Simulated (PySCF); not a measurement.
## Electronic structure of C₇H₁₃NSSi (SMILES CS/C=C(\C)C[SiH2]CC#N) in real space

```xyz
23

C     3.1852   -1.7146    0.1611
S     2.1862   -0.5676    1.1520
C     1.1515    0.0629   -0.1268
C     0.2929    1.0697    0.0075
C     0.1140    1.8273    1.2845
C    -0.5986    1.4577   -1.1346
Si   -2.3340    0.6773   -0.9729
C    -2.0973   -1.1800   -0.5365
C    -1.2317   -1.8184   -1.4726
N    -0.5271   -2.3048   -2.2331
H     3.7768   -1.1513   -0.5554
H     2.5304   -2.4179   -0.3465
H     3.8383   -2.2413    0.8499
H     1.2495   -0.4768   -1.0554
H    -0.8721    1.6338    1.7078
H     0.8680    1.5307    2.0093
H     0.1932    2.8993    1.1060
H    -0.1593    1.1220   -2.0755
H    -0.6838    2.5436   -1.1834
H    -3.1088    1.2642    0.1261
H    -3.0655    0.7838   -2.2380
H    -3.0566   -1.6979   -0.5349
H    -1.6559   -1.2750    0.4569
```

Geometry: GFN2-xTB.

Method: PBE0/pcSseg-1, SCF density, gas phase, non-relativistic (PySCF).

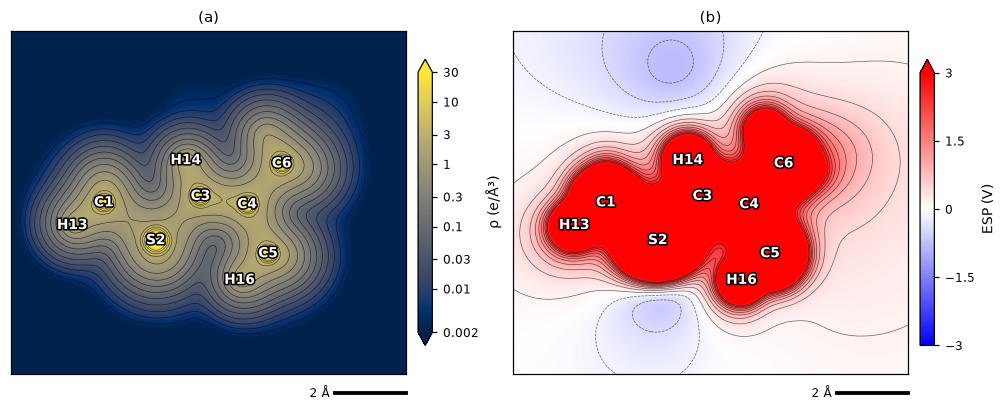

Figure 1. (a) electron density; (b) molecular electrostatic potential on the plane of atoms C5, C4 and C6.

Question: Interpret the plot.

Answer: The plane passes through C, S and H nuclei. C–C (1.33 Å): ρ at the midpoint is about 2.3 e/Å³. C–S (1.76 Å): ρ is about 1.3 e/Å³ halfway. C–H (1.08 Å): ρ is about 2 e/Å³ halfway. C–C (1.50 Å): the density is about 1.7 e/Å³ at the midpoint. In this plane, outside the dense part of the molecule, the potential is most negative (−0.8 V) near N10, which lies off the plane.

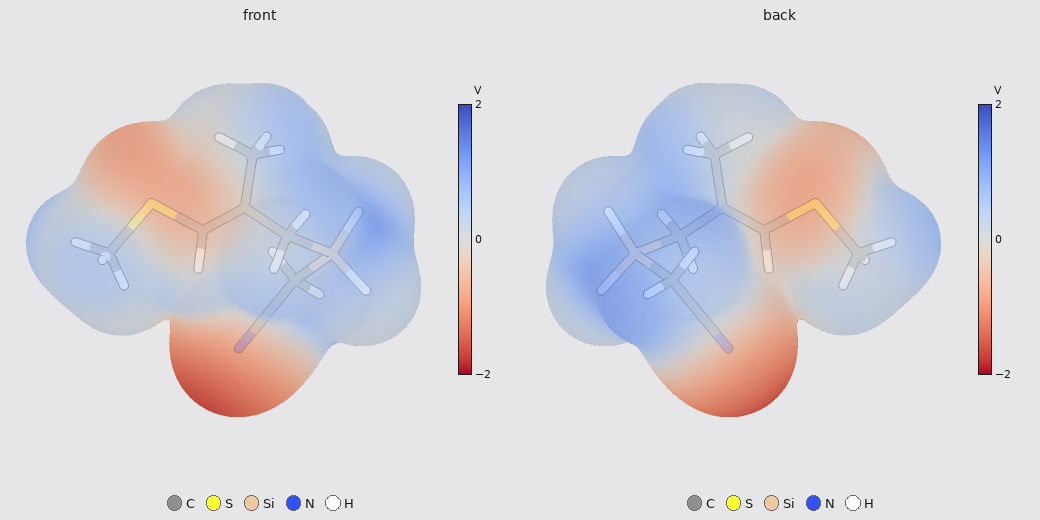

Figure 2. The molecular electrostatic potential painted on the density surface at 0.001 e/bohr³, seen from the front and from behind; red is negative and blue positive.

Question: Which sites attract a positive test charge, and which a negative one?

Answer: A positive charge is drawn to the negative regions and a negative charge to the positive ones. The most negative region (about −1.6 V) lies over N10, the most positive (about +1.1 V) over Si7 and H22. N10 is a likely acceptor of a hydrogen bond.

Cost: the PBE0/pcSseg-1 NMR shielding run behind this (23 atoms in its input) took 2.3 min of wall time on one thread of Arm Neoverse N1, with a peak memory of 1.2 GiB. The host was shared with other jobs, which can slow a run.
